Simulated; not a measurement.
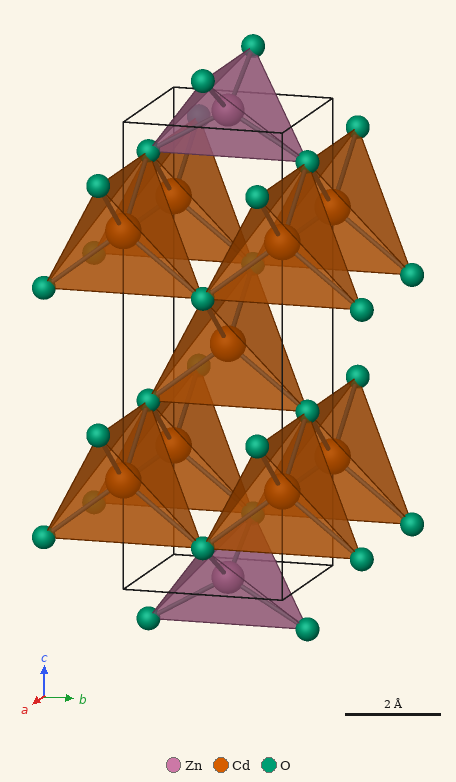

Figure 1. The starting structure (polyhedral view of the cell of the calculation, seen slightly off an axis; polyhedra are completed across the faces of the cell). An atom can appear more than once, as a periodic image.

# Geometry relaxation of ZnCd3O4 (part 1 of 2)

The run: geometry relaxation of ZnCd3O4 (P-4m2, 8 atoms in the cell). Method and program: DFT PBE, scalar-relativistic, plane waves, PAW, no spin polarisation.

The structure was made by a generator, so it may or may not be a known phase.

**The input**
```yaml
crystal:
  lattice:
    - [3.5171179, 0.0, 0.0]
    - [0.0, 3.5171179, 0.0]
    - [0.0, 0.0, 10.1020988]
  atoms:
    - { symbol: Zn, position: [0.5, 0.5, 0.0] }
    - { symbol: Cd, position: [0.0, 0.0, 0.766801] }
    - { symbol: Cd, position: [0.0, 0.0, 0.233199] }
    - { symbol: Cd, position: [0.5, 0.5, 0.5] }
    - { symbol: O, position: [0.5, 0.0, 0.900483] }
    - { symbol: O, position: [0.0, 0.5, 0.099517] }
    - { symbol: O, position: [0.5, 0.0, 0.366561] }
    - { symbol: O, position: [0.0, 0.5, 0.633439] }
basis:
  ecutwfc: 420
kpoints:
  mp_grid: { grid: [10, 10, 4] }
hamiltonian:
  xc: pbe
scf:
  occupations: { method: fermi_dirac, width: 0.15 }
output:
  forces: true
  stress: true
  eigenvalues: true
  write_density: true
  write_potential: true
  elf: true
  volumetric_format: npy
relax:
  adjacent_minimum: "off"
  f_tol: 0.001
  max_steps: 60
  cell: { stress_tol: 0.01 }
```

Run as:
```bash
dft run input.yaml --threads 4 --pin off --max-ram 8192MiB --backend cpu --events-out ev --progress --plain --runs-dir out
```

**Log**
```
band count auto-derived: 59 (N_el = 96.0; filled up to band 48; 58 by the electrons, moments and atoms)
Engine: dft, aarch64-unknown-linux-gnu
Pseudopotentials: kind: paw
Pseudopotential: Zn, paw, valence charge 12, recommended cutoff 420 eV (normal), Zn.paw
Pseudopotential: Cd, paw, valence charge 20, recommended cutoff 420 eV (normal), Cd.paw
Pseudopotential: O, paw, valence charge 6, recommended cutoff 420 eV (normal), O.paw
Functional definition: PBE
  parameter kappa = 0.804
  parameter beta = 0.06672455060314922
  exchange = pbe_x(kappa = kappa, mu = beta*pi^2/3)
  correlation = pbe_c(beta = beta)
Crystal: 8 atoms, lattice volume = 124.964 Å³
Basis set: ecut = 420 eV, 2429 PW (Γ), exchange–correlation on 48×48×144 points (8 copies of the dense FFT grid, shifted against one another)
Bands: 59, of which v1, the nominal top of the filled ones, is band 48 counted from 1 (47 counted from 0)
Symmetry: 8 space group operations
Space group: P-4m2 (ITA 115), of the structure as read, at distance tolerance 5.0e-5 Å
k-points: 63 of 400 (time reversal used)
Non-local potential: Zn, projectors of the file, l = 0: 2, l = 1: 2, l = 2: 3, l = 3: 1
Non-local potential: Cd, projectors of the file, l = 0: 3, l = 1: 2, l = 2: 2, l = 3: 1
Non-local potential: O, projectors of the file, l = 0: 2, l = 1: 2, l = 2: 1
PAW form: soft (Blöchl's): semilocal exchange-correlation on the pseudo side does not see the compensation charge
PAW one-centre angular grid: Zn, 590 points (default); XC on 64 Gauss nodes
PAW one-centre angular grid: Cd, 590 points (default); XC on 64 Gauss nodes
PAW one-centre angular grid: O, 110 points (default); XC on 64 Gauss nodes
Initial density: superposition of atomic densities (neutral atoms: chi_scale 0, normalization atom), corrected by the library's trained network
Initial wavefunctions: pseudopotential atomic-orbital guess
Functional: x = pbe(κ = 0.804, μ = 0.2195149727645171), c = pbe(β = 0.06672455060314922)
SCF iter   1: F=—  HF=-30350.946410 eV  |F-HF|=—  |Δ(HF+E_count)|=         —  Δρ=9.84e-4  dr2=1.80e-3  ethr=1.77e-3  ⟨swp⟩=5.8  Hψ=12835  notcnv=0  defer=37
preconditioner: auto → Resta (q_TF=auto, 2.611 Å⁻¹)  ε∞=5.7  [insulator: Δε(μ)=0.498 eV  Ē_g=13.001 eV  σ=0.150 eV  W_gap=0.52  n_scr=48 (ndim 8)  ℏωp=28.2 eV  f_vac=0.110  D(μ)=0.19/eV (n_scr^D=0)  ε∞_Penn≈5.7]
SCF iter   2: F=—  HF=-30350.948858 eV  |F-HF|=—  |Δ(HF+E_count)|=   2.45e-3  Δρ=5.30e-4  dr2=4.46e-4  ethr=1.88e-6  ⟨swp⟩=2.4  Hψ=6560  notcnv=0  defer=37
SCF iter   3: F=—  HF=-30350.949073 eV  |F-HF|=—  |Δ(HF+E_count)|=   2.14e-4  Δρ=3.17e-4  dr2=1.93e-4  ethr=4.65e-7  ⟨swp⟩=2.0  Hψ=5555  notcnv=0  defer=37
SCF iter   4: F=—  HF=-30350.949072 eV  |F-HF|=—  |Δ(HF+E_count)|=   9.01e-7  Δρ=1.01e-4  dr2=1.07e-5  ethr=2.01e-7  ⟨swp⟩=2.0  Hψ=4572  notcnv=0  defer=37
SCF iter   5: F=—  HF=-30350.948892 eV  |F-HF|=—  |Δ(HF+E_count)|=   1.79e-4  Δρ=3.95e-5  dr2=2.24e-6  ethr=1.12e-8  ⟨swp⟩=2.8  Hψ=6388  notcnv=0  defer=37
SCF iter   6: F=—  HF=-30350.948894 eV  |F-HF|=—  |Δ(HF+E_count)|=   1.39e-6  Δρ=2.85e-5  dr2=9.30e-7  ethr=2.34e-9  ⟨swp⟩=2.0  Hψ=5644  notcnv=0  defer=37
SCF iter   7: F=—  HF=-30350.948894 eV  |F-HF|=—  |Δ(HF+E_count)|=   3.82e-8  Δρ=1.08e-5  dr2=1.46e-7  ethr=9.69e-10  ⟨swp⟩=2.0  Hψ=5668  notcnv=0  defer=37
SCF iter   8: F=-30350.948894 eV  HF=-30350.948894 eV  |F-HF|=1.61e-8  |Δ(HF+E_count)|=   4.35e-8  Δρ=5.09e-6  dr2=2.67e-8  ethr=1.04e-10  ⟨swp⟩=11.6  Hψ=22235  notcnv=0
SCF 1 converged in 8 iterations: F = -30350.948894 eV  dr2 = 2.67e-8
  greatest PAW one-centre occupation: 1.000 electrons in one spin orbital (limit 2), on the Cd atom at site 2 (counted from 0), in its partial waves of l = 0
relax step   1: F+E_penalty+E_count = -30350.94889374 eV  Δ(F+E_penalty+E_count) = +0.000e0 eV  max|allowed force component| = 5.547e-3 eV/Å  Δτ_max = 0.0000 Å  P = +0.028 GPa  Ω = 124.964 Å³  (8 SCF iters, dr2 threshold 1.00e-7 eV, accepted)
Crystal: 8 atoms, lattice volume = 124.992 Å³
Initial density: handed on by an earlier stage of this run
Initial wavefunctions: those handed on with the density
iter 1 solved again at ethr=3.32e-9 eV; its pass at ethr=3.10e-3 eV (dr2=3.19e-6 eV) is discarded
SCF iter   1: F=—  HF=-30350.948981 eV  |F-HF|=—  |Δ(HF+E_count)|=         —  Δρ=6.32e-5  dr2=3.10e-6  ethr=3.32e-9  ⟨swp⟩=2.2  Hψ=14556  notcnv=0
preconditioner: auto → Resta (q_TF=auto, 2.611 Å⁻¹)  ε∞=5.7  [insulator: Δε(μ)=0.497 eV  Ē_g=12.994 eV  σ=0.150 eV  W_gap=0.52  n_scr=48 (ndim 8)  ℏωp=28.2 eV  f_vac=0.108  D(μ)=0.19/eV (n_scr^D=0)  ε∞_Penn≈5.7]
SCF iter   2: F=—  HF=-30350.948825 eV  |F-HF|=—  |Δ(HF+E_count)|=   1.56e-4  Δρ=3.15e-5  dr2=6.49e-7  ethr=3.22e-9  ⟨swp⟩=2.0  Hψ=5381  notcnv=0
SCF iter   3: F=—  HF=-30350.948825 eV  |F-HF|=—  |Δ(HF+E_count)|=   2.02e-8  Δρ=1.56e-5  dr2=2.33e-7  ethr=6.76e-10  ⟨swp⟩=2.0  Hψ=5740  notcnv=0
SCF iter   4: F=—  HF=-30350.948825 eV  |F-HF|=—  |Δ(HF+E_count)|=   5.42e-9  Δρ=4.71e-6  dr2=3.34e-8  ethr=2.43e-10  ⟨swp⟩=2.0  Hψ=5987  notcnv=0
SCF iter   5: F=—  HF=-30350.948825 eV  |F-HF|=—  |Δ(HF+E_count)|=   1.26e-8  Δρ=3.28e-6  dr2=1.06e-8  ethr=3.48e-11  ⟨swp⟩=2.0  Hψ=5713  notcnv=0
SCF iter   6: F=-30350.948825 eV  HF=-30350.948825 eV  |F-HF|=6.48e-10  |Δ(HF+E_count)|=  4.47e-10  Δρ=8.19e-7  dr2=7.13e-10  ethr=6.58e-12  ⟨swp⟩=6.1  Hψ=16977  notcnv=0
SCF 2 converged in 6 iterations: F = -30350.948825 eV  dr2 = 7.13e-10
relax step   2: F+E_penalty+E_count = -30350.94882528 eV  Δ(F+E_penalty+E_count) = +6.845e-5 eV  max|allowed force component| = 1.560e-3 eV/Å  Δτ_max = 0.0005 Å  P = +0.003 GPa  Ω = 124.992 Å³  energy of the carried Pulay correction = -8.152e-5 eV  (6 SCF iters, dr2 threshold 6.32e-9 eV, accepted)
Crystal: 8 atoms, lattice volume = 124.997 Å³
iter 1 solved again at ethr=2.86e-9 eV; its pass at ethr=3.10e-3 eV (dr2=2.74e-6 eV) is discarded
SCF iter   1: F=—  HF=-30350.948972 eV  |F-HF|=—  |Δ(HF+E_count)|=         —  Δρ=6.51e-5  dr2=2.70e-6  ethr=2.86e-9  ⟨swp⟩=2.4  Hψ=14568  notcnv=0
preconditioner: auto → Resta (q_TF=auto, 2.611 Å⁻¹)  ε∞=5.7  [insulator: Δε(μ)=0.496 eV  Ē_g=12.994 eV  σ=0.150 eV  W_gap=0.51  n_scr=48 (ndim 8)  ℏωp=28.2 eV  f_vac=0.109  D(μ)=0.19/eV (n_scr^D=0)  ε∞_Penn≈5.7]
SCF iter   2: F=—  HF=-30350.948816 eV  |F-HF|=—  |Δ(HF+E_count)|=   1.56e-4  Δρ=3.43e-5  dr2=6.98e-7  ethr=2.81e-9  ⟨swp⟩=2.7  Hψ=5721  notcnv=0
SCF iter   3: F=—  HF=-30350.948817 eV  |F-HF|=—  |Δ(HF+E_count)|=   1.51e-7  Δρ=1.50e-5  dr2=2.49e-7  ethr=7.27e-10  ⟨swp⟩=2.0  Hψ=5837  notcnv=0
SCF iter   4: F=—  HF=-30350.948817 eV  |F-HF|=—  |Δ(HF+E_count)|=   1.54e-8  Δρ=4.75e-6  dr2=3.25e-8  ethr=2.60e-10  ⟨swp⟩=2.0  Hψ=5491  notcnv=0
SCF iter   5: F=—  HF=-30350.948817 eV  |F-HF|=—  |Δ(HF+E_count)|=   8.48e-9  Δρ=1.70e-6  dr2=3.17e-9  ethr=3.38e-11  ⟨swp⟩=2.3  Hψ=5070  notcnv=0
SCF iter   6: F=-30350.948817 eV  HF=-30350.948817 eV  |F-HF|=2.44e-10  |Δ(HF+E_count)|=   1.19e-9  Δρ=8.15e-7  dr2=6.87e-10  ethr=1.00e-12  ⟨swp⟩=6.1  Hψ=16595  notcnv=0
SCF 3 converged in 6 iterations: F = -30350.948817 eV  dr2 = 6.87e-10
relax step   3: F+E_penalty+E_count = -30350.94881655 eV  Δ(F+E_penalty+E_count) = +8.737e-6 eV  max|allowed force component| = 5.987e-4 eV/Å  Δτ_max = 0.0004 Å  P = -0.002 GPa  Ω = 124.997 Å³  energy of the carried Pulay correction = -9.567e-5 eV  (6 SCF iters, dr2 threshold 6.98e-10 eV, accepted)
Initial wavefunctions: pseudopotential atomic-orbital guess (no wavefunctions were taken with the density)
iter 1 solved again at ethr=4.25e-8 eV; its pass at ethr=3.10e-3 eV (dr2=4.08e-5 eV) is discarded
SCF iter   1: F=—  HF=-30350.949042 eV  |F-HF|=—  |Δ(HF+E_count)|=         —  Δρ=5.84e-6  dr2=5.82e-9  ethr=4.25e-8  ⟨swp⟩=3.0  Hψ=22504  notcnv=0
eigensolver tolerance schedule: the retry pair's looser diagonalisation over-reported the residual by 7014.43 of it (diagonalisation noise at 0.11 of the residual, at the tolerance the schedule requests for it); recorded, not acted on — ethr = c·dr2/N_el stays at c = 1.0e-1
SCF iter   2: F=—  HF=-30350.948902 eV  |F-HF|=—  |Δ(HF+E_count)|=   1.40e-4  Δρ=2.82e-6  dr2=2.02e-9  ethr=6.06e-12  ⟨swp⟩=3.0  Hψ=8218  notcnv=0
SCF iter   3: F=—  HF=-30350.948902 eV  |F-HF|=—  |Δ(HF+E_count)|=   5.59e-9  Δρ=1.24e-6  dr2=3.14e-10  ethr=2.11e-12  ⟨swp⟩=2.0  Hψ=5988  notcnv=0
SCF iter   4: F=—  HF=-30350.948902 eV  |F-HF|=—  |Δ(HF+E_count)|=   1.37e-9  Δρ=2.31e-7  dr2=3.72e-11  ethr=1.00e-12  ⟨swp⟩=2.0  Hψ=5988  notcnv=0
SCF iter   5: F=—  HF=-30350.948902 eV  |F-HF|=—  |Δ(HF+E_count)|=  3.27e-11  Δρ=9.25e-8  dr2=7.69e-12  ethr=1.00e-12  ⟨swp⟩=1.0  Hψ=3717  notcnv=0
SCF iter   6: F=-30350.948902 eV  HF=-30350.948902 eV  |F-HF|=2.18e-11  |Δ(HF+E_count)|=  7.28e-12  Δρ=4.65e-8  dr2=2.67e-12  ethr=1.00e-12  ⟨swp⟩=5.6  Hψ=13136  notcnv=0
SCF 4 converged in 6 iterations: F = -30350.948902 eV  dr2 = 2.67e-12
relax step   4: F+E_penalty+E_count = -30350.94890198 eV  Δ(F+E_penalty+E_count) = -8.543e-5 eV  max|allowed force component| = 6.038e-4 eV/Å  Δτ_max = 0.0000 Å  P = -0.000 GPa  Ω = 124.997 Å³  stress off target by 3.51e-3 GPa  SCF on the basis re-selected at this cell (its energy is not comparable with the rows above)  (6 SCF iters)
```

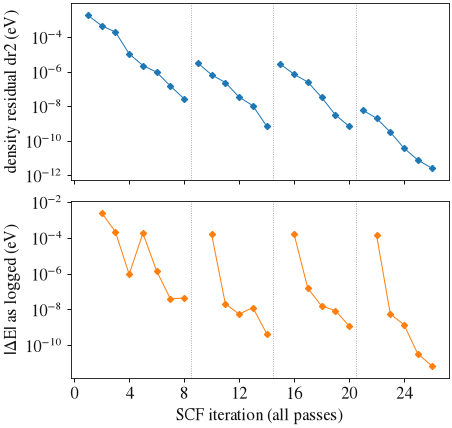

Figure 2. Convergence of the self-consistent field: density residual dr2 and size of the energy change against the SCF iteration. The dotted lines part the SCF passes of the relaxation: geometry steps, rejected trials and re-solves on a re-selected basis. The passes take 8, 6, 6 and 6 iterations.

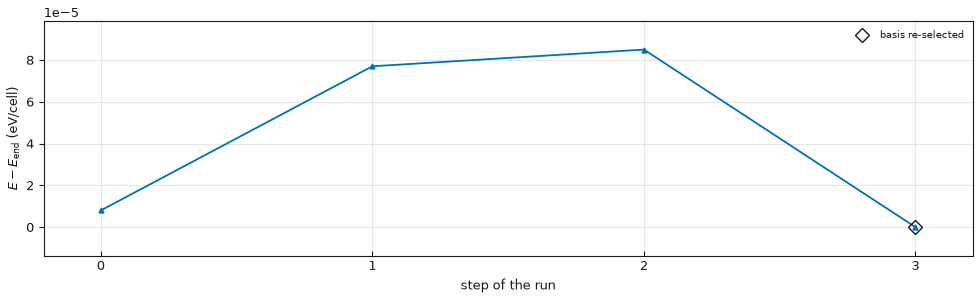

Figure 3. Progress of the relaxation, step by step (the first geometry is step 0 here and step 1 in the log). After 2 geometry steps the energy has risen by 0.1 meV per cell of the calculation. The largest force component goes from 0.0055 to 0.0006 eV/Å. The pressure goes from 0.03 to 0.00 GPa. No atom moves by more than 0.005 Å relative to the cell. The space group stays P-4m2 (No. 115). A last SCF at the same geometry on a re-selected plane-wave basis shifts the energy by −0.1 meV per cell of the calculation.

```
basis re-selected at this cell: Δ(F+E_penalty+E_count) = -8.543e-5 eV, ΔP = +0.001 GPa vs the last step (what re-selecting the basis moved, of the pressure what is left beyond the Pulay correction that the steps carried, after the strain that the cell walked since its last selection, with what the two solves' SCF thresholds leave and, on support functions, any second-order correction that the steps lacked; it is no measure of the basis error at this ecutwfc). This SCF's stress stands 3.51e-3 GPa from its target on what of the cell is left free (relax.cell.stress_tol is 1.00e-2 GPa) and its largest allowed force component is 6.04e-4 eV/Å (relax.f_tol is 1.00e-3 eV/Å): within both
SCF converged after 6 iterations
Free energy (F): -30350.948902 eV
Harris-Foulkes:  -30350.948902 eV  (|F-HF|=2.18e-11)
Internal energy: -30350.927075 eV  (E = F + TS)
E sigma→0 (E₀):  -30350.937989 eV
Entropy (-TS):   -0.021827 eV (-2.728 meV/atom)
Fermi energy:    8.587204 eV
--- Per-component energies (eV) ---
  E_band       = -1339.912146
  E_kinetic    = 2339.240536
  E_local      = -13099.594247  (includes V_loc(G=0)·N_el)
  E_nonlocal   = 917.105123
  E_hartree    = 5881.760074
  E_xc         = -958.027288
  E_vxc        = -1087.499850  (∫ρ·V_xc dr)
  E_paw        = -14717.393173  (= ΣΔE_a)
  E_vpaw       = -2172.693030  (= ΣTr[D̂ρ^β])
  E_aug_tail   = 0.009183  (compensation charges beyond the density's cutoff)
  E_ewald      = -10714.027285
  E_smearing   = -0.021827  (= −TS)
  E_closure    = 0.000000  (closes the sum)
  Σ components = -30350.948902   (vs F -30350.948902, Δ=0.00e0)
--- Forces (eV/Å), atoms counted from 1 ---
  atom   1  Zn    -0.00000000     0.00000000    -0.00000000
  atom   2  Cd    -0.00000000     0.00000000     0.00060381
  atom   3  Cd    -0.00000000     0.00000000    -0.00060381
  atom   4  Cd    -0.00000000     0.00000000    -0.00000000
  atom   5  O     -0.00000000     0.00000000    -0.00040351
  atom   6  O     -0.00000000     0.00000000     0.00040351
  atom   7  O     -0.00000000     0.00000000     0.00046172
  atom   8  O     -0.00000000     0.00000000    -0.00046172
  max |Σ_I F_I| component: 2.74e-16 eV/Å
--- Stress (GPa, compression-positive) ---
       -0.002456      -0.000000       0.000000
       -0.000000      -0.002456       0.000000
        0.000000       0.000000       0.003510
  P = ⅓ Tr σ = -0.0005 GPa (-0.005 kbar)
--- Band table (eV; the first three rows and the last of 63) ---
```

The PBE cell relaxation behind this (8 atoms in its input) needed 55 s on 4 threads of Arm Neoverse V1, with a peak memory of 0.68 GiB. The host was shared with other jobs. The program was a development build.
